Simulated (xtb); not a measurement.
**Si2PH6Cl (SMILES [SiH3]P[SiH2]Cl) at 3 levels**

Aim: a comparison of 3 runs (GFN-FF, GFN2-xTB, GFN1-xTB) of Si2PH6Cl. 

Program for the calculation: xtb 6.7.1.

2 further runs of the same task are left out: 2 set aside as unsound or not needed.

## (1) The structure to begin with

The species is Si2PH6Cl (10 atoms), meant as a singlet with charge 0. SMILES: `[SiH3]P[SiH2]Cl`. The shape is that of a GFN2-xTB optimisation. This is one conformer, not always the lowest.

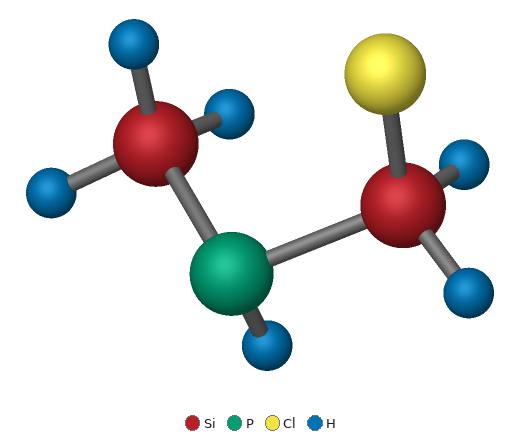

Viewed from a chosen angle; silicon red, phosphorus teal, chlorine yellow, hydrogen blue.

## (2) Energy and forces at GFN-FF (run 1)

The input, struc.xyz:

```xyz
10

Si    -0.477200     1.702250    -0.002990
P     -0.619890    -0.235910     1.104660
Si     0.685030    -1.593560    -0.090730
Cl     2.592560    -1.062090     0.267180
H      0.864900     2.229850     0.228160
H     -1.499730     2.572490     0.574980
H     -0.712550     1.551900    -1.442360
H     -1.790300    -0.666800     0.513110
H      0.475340    -2.956970     0.387700
H      0.481840    -1.541150    -1.539720
```

Run with:

```
$ xtb struc.xyz -c 0 --gfnff --grad > out.txt 2> xtb.err
```

Standard output:

```text
* xtb version 6.7.1
[...]
         ::                     SUMMARY                     ::
         :::::::::::::::::::::::::::::::::::::::::::::::::::::
         :: total energy              -0.799432436603 Eh    ::
         :: gradient norm              0.037525904369 Eh/a0 ::
         ::.................................................::
         :: bond energy               -0.850548284033 Eh    ::
         :: angle energy               0.030545495733 Eh    ::
         :: torsion energy             0.000020290582 Eh    ::
         :: repulsion energy           0.036431012003 Eh    ::
         :: electrostat energy        -0.009009908832 Eh    ::
         :: dispersion energy         -0.006584074842 Eh    ::
         :: HB energy                 -0.000000007625 Eh    ::
         :: XB energy                  0.000000000000 Eh    ::
         :: bonded atm energy         -0.000286959588 Eh    ::
         :: external energy            0.000000000000 Eh    ::
         :: add. restraining           0.000000000000 Eh    ::
         :: total charge               0.000000000000 e     ::
[...]
molecular dipole:
                 x           y           z       tot (Debye)
 q only:       -0.957       0.240      -0.164       2.543
           -------------------------------------------------
          | TOTAL ENERGY               -0.799432436603 Eh   |
          | GRADIENT NORM               0.037525904369 Eh/α |
           -------------------------------------------------
########################################################################
[WARNING] Runtime exception occurred
-1- gfnff_setup: Could not read topology file.
########################################################################
[...]
```

Standard error:

```text
normal termination of xtb
```

It took 0.018 s on 1 thread of Arm Neoverse N1, shared host.

## (3) Energy and gradient at GFN2-xTB (run 2)

The input, .CHRG:

```
0
```

The input, .UHF:

```
0
```

The input, mol.xyz:

```xyz
10

Si    -0.477200     1.702250    -0.002990
P     -0.619890    -0.235910     1.104660
Si     0.685030    -1.593560    -0.090730
Cl     2.592560    -1.062090     0.267180
H      0.864900     2.229850     0.228160
H     -1.499730     2.572490     0.574980
H     -0.712550     1.551900    -1.442360
H     -1.790300    -0.666800     0.513110
H      0.475340    -2.956970     0.387700
H      0.481840    -1.541150    -1.539720
```

Run with:

```
$ xtb mol.xyz --grad --gfn 2 --json | tee out.txt
```

Standard output:

```text
* xtb version 6.7.1
[...]
          :  # basis functions                  46          :
[...]
          :  # electrons                        26          :
[...]
          :  Hamiltonian                  GFN2-xTB          :
[...]
          :  net charge                          0          :
          :  unpaired electrons                  0          :
[...]
   *** convergence criteria satisfied after 16 iterations ***
[...]
         ::                     SUMMARY                     ::
         :::::::::::::::::::::::::::::::::::::::::::::::::::::
         :: total energy             -13.638043743021 Eh    ::
         :: gradient norm              0.000846154183 Eh/a0 ::
         :: HOMO-LUMO gap              4.312774012608 eV    ::
         ::.................................................::
         :: SCC energy               -13.717311507960 Eh    ::
         :: -> isotropic ES            0.033752313327 Eh    ::
         :: -> anisotropic ES         -0.000807870111 Eh    ::
         :: -> anisotropic XC          0.003073060262 Eh    ::
         :: -> dispersion             -0.008522371171 Eh    ::
         :: repulsion energy           0.079267764939 Eh    ::
         :: add. restraining           0.000000000000 Eh    ::
         :: total charge               0.000000000000 e     ::
         :::::::::::::::::::::::::::::::::::::::::::::::::::::
[...]
        13        2.0000           -0.3808086             -10.3623 (HOMO)
        14                         -0.2223170              -6.0496 (LUMO)
[...]
     #   Z          covCN         q      C6AA      α(0)
     1  14          3.687     0.463    98.169    18.980
     2  15          2.842    -0.385   178.770    24.030
     3  14          3.574     0.491    98.753    19.112
     4  17          0.811    -0.241   106.681    15.800
     5   1          0.919    -0.076     4.785     3.421
     6   1          0.919    -0.072     4.682     3.384
     7   1          0.918    -0.074     4.746     3.407
     8   1          0.977     0.002     3.013     2.712
     9   1          0.919    -0.052     4.148     3.185
    10   1          0.918    -0.056     4.240     3.221
[...]
     #   Z sym  total        # sym  WBO       # sym  WBO       # sym  WBO
 ---------------------------------------------------------------------------
     1  14      3.647 --     2      0.943     5      0.886     6      0.883
                             7      0.882
     2  15      3.161 --     8      0.976     3      0.968     1      0.943
     3  14      3.879 --     4      1.119     2      0.968     9      0.874
                            10      0.869
     4  17      1.221 --     3      1.119
     5   1      0.994 --     1      0.886
     6   1      0.994 --     1      0.883
     7   1      0.994 --     1      0.882
     8   1      1.000 --     2      0.976
     9   1      0.997 --     3      0.874
    10   1      0.997 --     3      0.869
 ---------------------------------------------------------------------------
[...]
molecular dipole:
                 x           y           z       tot (Debye)
 q only:       -0.435       0.228      -0.794
   full:       -0.603       0.062      -0.713       2.379
molecular quadrupole (traceless):
[...]
          | TOTAL ENERGY              -13.638043743021 Eh   |
          | GRADIENT NORM               0.000846154183 Eh/α |
          | HOMO-LUMO GAP               4.312774012608 eV   |
           -------------------------------------------------
[...]
```

Standard error:

```text
normal termination of xtb
```

Run time: 0.038 s. Hardware: 1 thread of Arm Neoverse N1, shared host.

## (4) Energy and gradient at GFN1-xTB (run 3)

Changes to struc.xyz since step 2:

```diff
@@ -1,3 +1,3 @@
 10
-
+ClH6PSi2
 Si    -0.477200     1.702250    -0.002990
```

Run with:

```
$ xtb --json --grad --uhf 0 --gfn 1 -- struc.xyz > run.log
```

Standard output:

```text
* xtb version 6.7.1
[...]
          :  # basis functions                  52          :
[...]
          :  # electrons                        26          :
[...]
          :  Hamiltonian                  GFN1-xTB          :
[...]
          :  net charge                          0          :
          :  unpaired electrons                  0          :
[...]
   *** convergence criteria satisfied after 11 iterations ***
[...]
         ::                     SUMMARY                     ::
         :::::::::::::::::::::::::::::::::::::::::::::::::::::
         :: total energy             -13.934573616183 Eh    ::
         :: gradient norm              0.025940530281 Eh/a0 ::
         :: HOMO-LUMO gap              5.149413328169 eV    ::
         ::.................................................::
         :: SCC energy               -14.018490619204 Eh    ::
         :: -> electrostatic           0.004753481809 Eh    ::
         :: repulsion energy           0.088652742495 Eh    ::
         :: dispersion energy         -0.004735739474 Eh    ::
         :: halogen bond corr.         0.000000000000 Eh    ::
         :: add. restraining           0.000000000000 Eh    ::
         :: total charge               0.000000000000 e     ::
         :::::::::::::::::::::::::::::::::::::::::::::::::::::
[...]
        13        2.0000           -0.4005407             -10.8993 (HOMO)
        14                         -0.2113032              -5.7499 (LUMO)
[...]
     #   Z sym  total        # sym  WBO       # sym  WBO       # sym  WBO
 ---------------------------------------------------------------------------
     1  14      4.207 --     2      1.172     5      0.932     6      0.929
                             7      0.927     3      0.168
     2  15      3.304 --     1      1.172     3      1.111     8      0.886
     3  14      4.636 --     4      1.451     2      1.111     9      0.926
                            10      0.923     1      0.168
     4  17      1.506 --     3      1.451
     5   1      0.989 --     1      0.932
     6   1      0.990 --     1      0.929
     7   1      0.989 --     1      0.927
     8   1      0.999 --     2      0.886
     9   1      0.991 --     3      0.926
    10   1      0.990 --     3      0.923
 ---------------------------------------------------------------------------
[...]
          | TOTAL ENERGY              -13.934573616183 Eh   |
          | GRADIENT NORM               0.025940530281 Eh/α |
          | HOMO-LUMO GAP               5.149413328169 eV   |
           -------------------------------------------------
[...]
```

Standard error:

```text
normal termination of xtb
```

Run time: 0.042 s. Hardware: 1 thread of Arm Neoverse N1, shared host.

## (5) Overview of the runs

```tsv
run	level	energy (Eh)	dipole moment (D)	dispersion energy (kJ/mol)	largest force (eV/Å)	wall time
1	GFN-FF	-0.799432	2.54	-17.29	1.432	0.018 s
2	GFN2-xTB	-13.638044	2.38	-22.38	0.030	0.038 s
3	GFN1-xTB	-13.934574	1.75	-12.43	0.884	0.042 s
```

## (6) Summary of results

| quantity | value |
| --- | --- |
| run 3: total energy | -13.93457 Eh |
| run 3: dipole moment | 1.75 D |
| run 3: HOMO energy | -10.90 eV |
| run 3: LUMO energy | -5.75 eV |
| run 3: HOMO–LUMO gap | 5.15 eV |
| run 3: dispersion energy | -12.43 kJ/mol |
| run 3: largest force on an atom | 0.884 eV/Å |

**Reading.** The dipole moment (its size) runs from 1.75 D (GFN1-xTB) to 2.54 D (GFN-FF). Force-field and semi-empirical energies have zeros of their own, so their totals don't compare. All runs together took 0.098 s, the longest 0.042 s.
